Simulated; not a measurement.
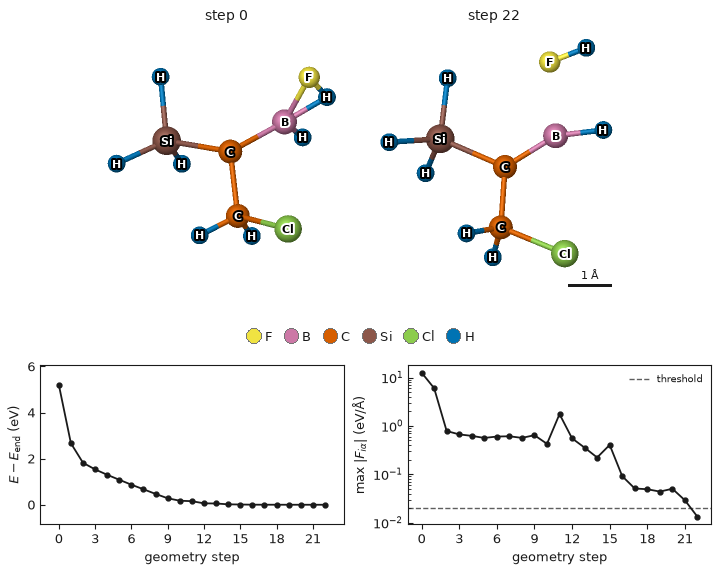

First and last geometry of a relaxation of C₂H₇BClFSi, with the history of the run. A ball-and-stick model, seen at a tilt.

The run was meant to prepare an end point of a later path (hydrogen shift) calculation, from a guessed geometry; whether the relaxed structure still is that end point isn't judged here.

Method: RKS PBE/def2-SVP.

The input:
```yaml
crystal:
  periodic: [false, false, false]
  atoms:
    - { symbol: F, position_ang: [-2.3946, 0.7403, 1.2749] }
    - { symbol: B, position_ang: [-1.6189, 0.182, 0.242] }
    - { symbol: C, position_ang: [-0.0577, 0.2959, 0.3216] }
    - { symbol: Si, position_ang: [0.7549, -1.4277, 0.4605] }
    - { symbol: C, position_ang: [0.5682, 1.0151, -0.8959] }
    - { symbol: Cl, position_ang: [0.0939, 2.7608, -0.8972] }
    - { symbol: H, position_ang: [-2.0945, -0.3664, -0.6667] }
    - { symbol: H, position_ang: [-2.69488, 0.5734, 0.48278] }
    - { symbol: H, position_ang: [0.3427, -2.1844, -0.7036] }
    - { symbol: H, position_ang: [2.1455, -1.3607, 0.6189] }
    - { symbol: H, position_ang: [0.1116, -2.112, 1.6667] }
    - { symbol: H, position_ang: [0.2567, 0.5523, -1.8102] }
    - { symbol: H, position_ang: [1.627, 1.0107, -0.8519] }
basis:
  gaussian: { orbitals: def2-SVP }
hamiltonian:
  xc: pbe
relax:
  f_tol: 0.02
  max_steps: 50
```

Launched with:
```bash
dft run input.yaml --threads 2 --pin off --max-ram 3072MiB --backend cpu --events-out ev --progress --plain --runs-dir out
```

What do the curves and the structures tell?

It converged. The atom that moves furthest after the best rigid fit is H7 (2.00 Å). Largest moves by element: H 2.00 Å, F 1.24 Å, Cl 0.90 Å, C 0.56 Å, B 0.53 Å, Si 0.18 Å. Among the contacts that change: B2–H8 1.170 → 2.257 Å, F1–B2 1.407 → 1.875 Å, B2–C3 1.567 → 1.420 Å, Si4–H10 1.401 → 1.511 Å. Bonds break, among them: B2–H8 (1.17 → 2.26 Å), F1–B2 (1.41 → 1.87 Å). Among the angles between lasting bonds that change: C3–B2–H7 118.8° → 153.7°, B2–C3–Si4 111.2° → 124.9°, Si4–C3–C5 107.7° → 115.1°. Over 22 geometry steps the energy falls by 5.212 eV. The largest force component goes from 13 to 0.013 eV/Å. The run took 51 s on 2 threads of Intel(R) Xeon(R) Platinum 8488C (Sapphire Rapids) (shared host), peak memory 0.2 GiB.

```tsv
step	E − E(0), eV	largest force component, eV/Å
0	0.0000	12.6417
1	-2.5439	6.0280
2	-3.3914	0.7835
3	-3.6779	0.6682
4	-3.9123	0.6225
5	-4.1284	0.5642
6	-4.3419	0.6026
7	-4.5401	0.6111
8	-4.7427	0.5657
9	-4.9309	0.6427
10	-5.0373	0.4262
11	-5.0568	1.7550
12	-5.1512	0.5535
13	-5.1576	0.3552
14	-5.1936	0.2223
15	-5.2019	0.4048
16	-5.2090	0.0914
17	-5.2103	0.0508
18	-5.2111	0.0491
19	-5.2116	0.0439
20	-5.2119	0.0502
21	-5.2120	0.0290
22	-5.2121	0.0132
```
